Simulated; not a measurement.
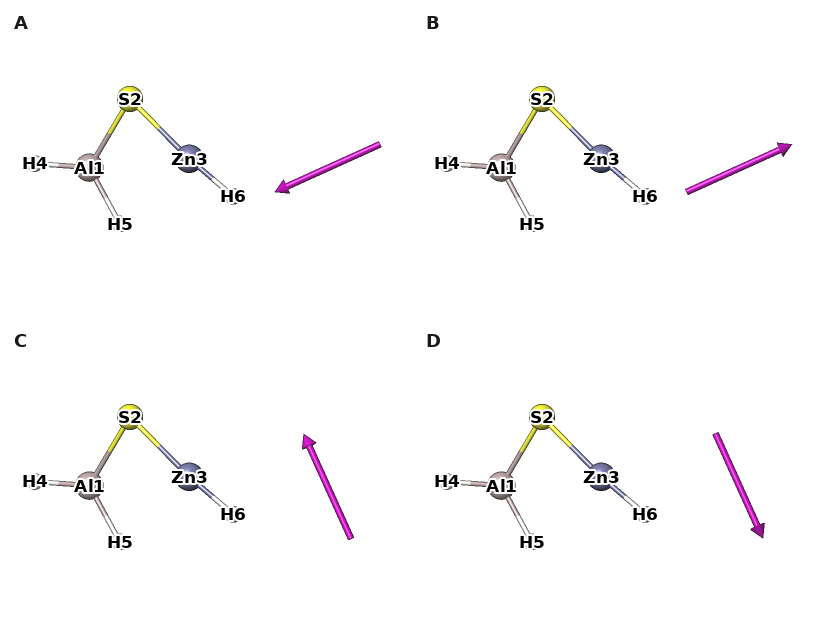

The same molecule four times, each with an arrow. The geometry was computed by an optimisation with PBE-D4/def2-SVP. No frequency run is at hand to confirm it as a minimum. Level of theory: RKS PBE-D4/def2-SVP.

Question: Which arrow points along the dipole moment, from the negative to the positive end?

Answer: D. The dipole moment is 0.87 D; it points from the side of S2 to the side of H6 (the outermost atoms at the two ends).

Run time: the run behind this (6 atoms in its input) took 9.5 s on 2 threads of Arm Neoverse V1. The host was shared, and the program was a development build.
